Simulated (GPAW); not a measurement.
# Eigenchannels: CN in line between two Pd chains

The transmission of CN in line between two Pd chains is taken apart here into eigenchannels, independent ways through the junction (PBE in GPAW, DZP basis). They are numbered by size at each energy, so that one number can stand for different waves at different energies. Both spins are treated alike.

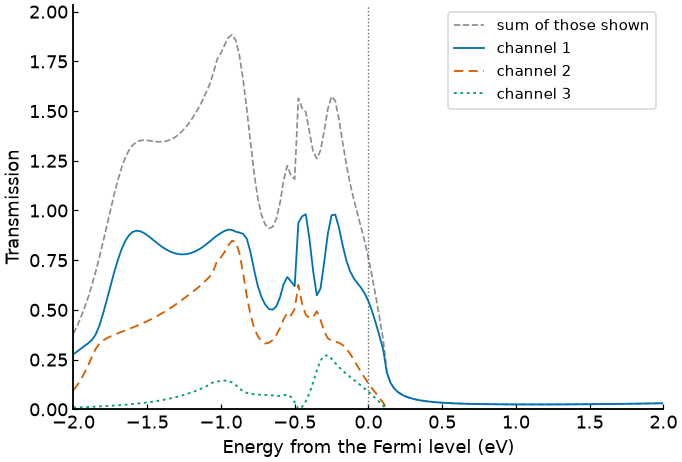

At the Fermi level channel 1, channel 2 and channel 3 pass 0.54, 0.13 and 0.09 of an electron wave for each spin; at low temperature one of them carries about 70 % of the current. In this window channel 2 passes more than a tenth only between −1.98 and 0.03 eV. The leads are straight, evenly spaced chains, which a free chain of such atoms needn't be. Between the leads the chain isn't straight: an atom stands 0.7 Å off the axis.

Values given without a source come from calculations.

Run time: 12 min on 1 thread of Intel Xeon Platinum 8488C (Sapphire Rapids), shared host (GPAW, transmission, PBE, LCAO, Pd16CN, 18 atoms, k-mesh 1×1×2, basis dzp, transverse mesh 1×1).
